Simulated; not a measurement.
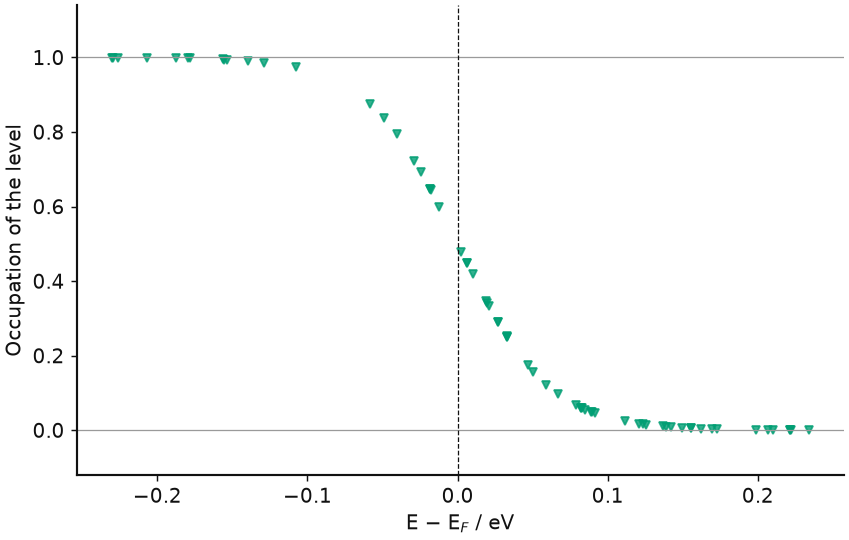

Occupations of the one-electron levels of the k mesh against their energy, from a run on PtSe₂, space group R3m, 3 atoms in the cell, 3R (MoS2) bulk type, with the program.

### Which smearing scheme was used (Fermi-Dirac, Gaussian, Methfessel-Paxton or cold), and about what width?

Fermi-Dirac smearing with a width of 0.03 eV. The occupations stay between 0 and 1 and have long exponential tails; the slope at the Fermi level is 1/(4 × width).

The r2SCAN+rVV10 single point behind this (3 atoms in its input) took 25 s of wall time on 2 threads of Arm Neoverse V2, with a peak memory of 0.62 GiB. The host was shared with other jobs. The program was a development build.
